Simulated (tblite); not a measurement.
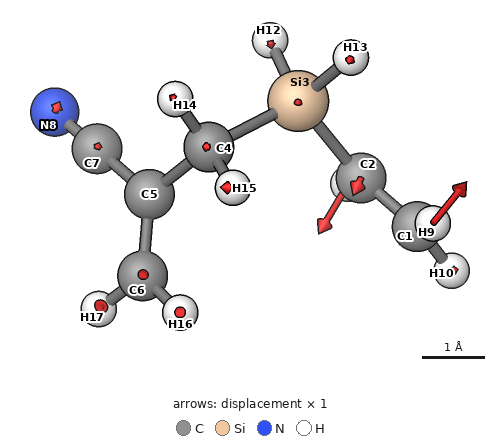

This is a relaxation of C6H9NSi. The starting structure is drawn; red arrows show the displacements, at their true length. The two geometries are superimposed by the best rigid fit.

Style: ball-and-stick. Shown face on.

Computed with GFN2-xTB geometry optimisation, gas phase (tblite). 

> What happened in the run?

The largest move after the best rigid fit is that of an H atom, 1.13 Å. Largest moves by element: H 1.13 Å, C 0.38 Å, N 0.22 Å, Si 0.11 Å. Near-neighbour distances that change, for instance: C–Si 1.870 → 1.923 Å, C–Si 1.835 → 1.882 Å, C–C 1.526 → 1.490 Å, H–Si 1.488 → 1.465 Å. Bond angles that change, for instance: C–Si–C 112.5° → 107.5°, Si–C–C 115.1° → 110.9°, H–Si–H 107.8° → 111.5°. Among other motions, groups turn about C–Si by about 40°. Over 147 geometry steps the energy falls by 4.69 kcal/mol.

Run time: the GFN2-xTB geometry optimisation behind this (17 atoms in its input) took 0.85 s (wall time) on one thread of Arm Neoverse V2, with a peak memory of 0.18 GiB. The host was shared with other jobs, which can slow a run.
